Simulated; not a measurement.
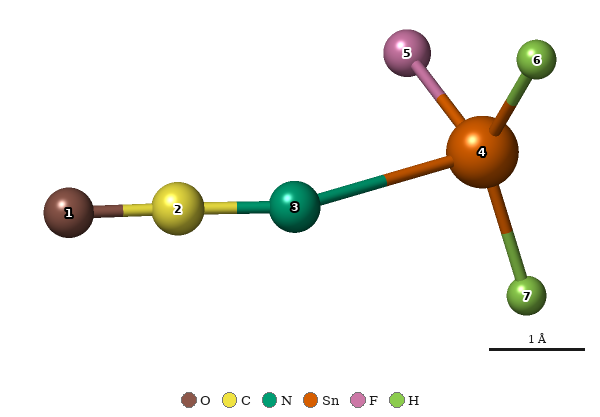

*The input geometry (ball-and-stick view, seen at a tilt; atoms are numbered from 1 in the order of the input). Sticks mark near contacts.*

CH2FNOSn (charge +1): single-point calculation

- system: CH2FNOSn, charge +1, multiplicity 2
- method: HF/def2-SVP, UHF, core potentials def2-SVP

The geometry was optimised with wB97X-V/def2-SVP.

### Output
```
Functional definition: HF
  name "HF"
  exchange = exact_x
  correlation = 0
984 factors; integrals over basis functions are off by at most 9.3e-4 eV
mean field evaluation 1: about -13064.4948 eV, gradient 4.6e1 eV
mean field evaluation 2: about -13064.6516 eV, gradient 4.6e1 eV
mean field evaluation 4: about -13076.9622 eV, gradient 7.9e0 eV
mean field evaluation 8: about -13078.1593 eV, gradient 7.6e-1 eV
mean field evaluation 16: about -13078.2162 eV, gradient 2.8e-5 eV
mean field evaluation 32: about -13078.1820 eV, gradient 2.4e-1 eV
mean field evaluation 64: about -13078.1823 eV, gradient 2.3e-1 eV
mean field evaluation 96: about -13078.1268 eV, gradient 2.2e-1 eV
mean field evaluation 128: about -13078.0746 eV, gradient 2.5e0 eV
mean field evaluation 160: about -13072.7922 eV, gradient 2.1e0 eV
mean field evaluation 192: about -13078.2162 eV, gradient 3.1e-4 eV
mean field -13078.21617421 eV, -480.6155796689 hartree, gradient 7.5e-6 eV, S^2 0.885743; 3 other end points of the search recorded, 0 dependent functions left out
reference -13078.21617421 eV, -480.6155796689 hartree; 27, 26 occupied and 65, 66 virtual orbitals, 984 factors
Total energy: -13078.21617421 eV, -480.6155796689 hartree
```

This output came from the following input.

### Input
```yaml
crystal:
  periodic: [false, false, false]
  atoms:
    - symbol: O
      position_ang: [-0.409894, -3.056940, -0.741098]
    - symbol: C
      position_ang: [-0.147281, -2.017669, -0.309497]
    - symbol: N
      position_ang: [0.154613, -0.928118, 0.183116]
    - symbol: Sn
      position_ang: [0.201700, 1.317202, 0.329840]
    - symbol: F
      position_ang: [-0.840833, 1.570357, -1.243646]
    - symbol: H
      position_ang: [-0.732415, 1.494582, 1.713887]
    - symbol: H
      position_ang: [1.835510, 1.552485, 0.021797]
basis:
  gaussian: {orbitals: def2-SVP}
total_charge: 1
hamiltonian: {xc: hf}
magnetization: {spin_polarized: true, initial_magnetization: 1}
```

Command:
```bash
dft run input.yaml --threads 1 --pin off --max-ram 3480MiB --events-out events.jsonl --progress --plain --runs-dir runs
```

### Key numbers

- outcome: converged
- total energy: −480.615580 hartree
- basis functions: 92
- ⟨S²⟩: 0.886
- SCF solution under orbital rotations: stable
- hardware: 1 thread of Arm Neoverse V1, 24 GiB of memory available, shared host
- wall time: 8.7 s
- peak memory: 0.27 GiB

### Remarks

⟨S²⟩ is 0.89 against 0.75 for a pure state: the solution is spin-contaminated.
